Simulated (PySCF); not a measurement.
## Single-point calculation of AgF

AgF, SMILES [F][Ag], computed with r2SCAN/def2-TZVP, RKS, core potentials def2-svp (PySCF 2.14.0).

A bond length was changed on purpose from its optimised value.

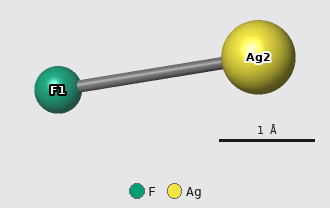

**Figure 1.** The structure as given in the input (ball-and-stick view, seen at a tilt; atoms are numbered from 1 in the order of the input). Sticks mark near contacts.

## Input (input.py)
```python
from pyscf import gto, dft

mol = gto.M(
    atom='F 1.113589 -0.425565 0.552672; Ag -0.830500 0.274100 -0.421500',
    basis='def2-tzvp',
    verbose=3,
    max_memory=1860,
    spin=0,
    ecp={'Ag': 'def2-svp'},
)

ks = dft.RKS(mol, xc='r2scan')
ks.conv_tol = 1e-10
ks.grids.level = 5
ks.kernel()
if not ks.converged:
    ks = ks.newton().run(ks.mo_coeff, ks.mo_occ)

energy = ks.e_tot
print('Final energy', energy)
```

Hardware: 1 thread of Arm Neoverse V2, 24 GiB of memory available, shared host.

Run as:
```bash
OMP_NUM_THREADS=1 python input.py
```

## Log
```
converged SCF energy = -246.851818551839
Final energy -246.85181855183933
```

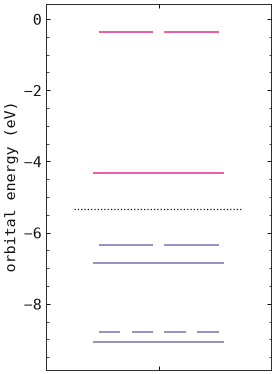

**Figure 2.** Orbital energies near the frontier; the dotted line parts filled from empty levels, and levels within 0.02 eV of each other stand side by side. Highest filled −6.33 eV, lowest empty −4.33 eV, 2.00 eV apart.

## Results in brief

- outcome: converged
- total energy: −246.851819 hartree
- basis functions: 71
- HOMO: −6.33 eV
- LUMO: −4.33 eV
- dipole moment: 6.55 D
- wall time: 11 s
- peak memory: 0.38 GiB
